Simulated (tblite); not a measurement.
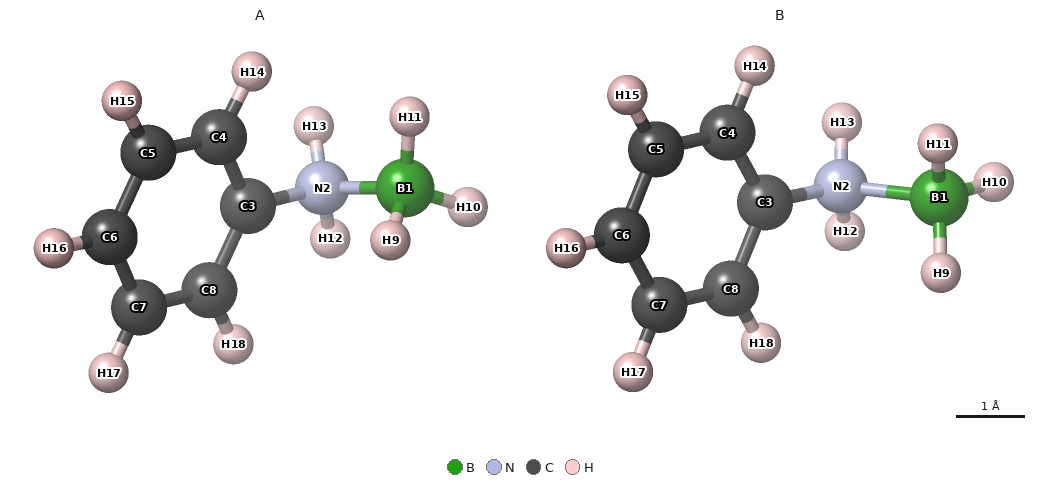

Two geometries of C6H10BN, drawn at one scale. One is the start of a relaxation, the other its converged end. The picture is a ball-and-stick view, seen at a tilt.

All numbers below come from GFN2-xTB geometry optimisation, gas phase in tblite 0.8.0. 

**Which of the two is the end point?**

Structure B is the relaxed one. After 103 geometry steps the energy has fallen by 8.51 kcal/mol. The atom that moves furthest after the best rigid fit is H9 (0.86 Å). Largest moves by element: H 0.86 Å, B 0.26 Å, C 0.20 Å, N 0.06 Å. Near-neighbour distances that change, for instance: B1–N2 1.533 → 1.684 Å, N2–H12 1.051 → 1.014 Å, N2–H13 1.043 → 1.015 Å, C4–C5 1.365 → 1.384 Å. Bond angles that change, for instance: B1–N2–C3 105.3° → 113.0°, B1–N2–H13 111.7° → 104.3°, H9–B1–H11 107.0° → 113.4°. Groups turn about B1–N2 by about 25°. Cost: 0.45 s on 1 thread of Arm Neoverse V2, with other jobs on the host.
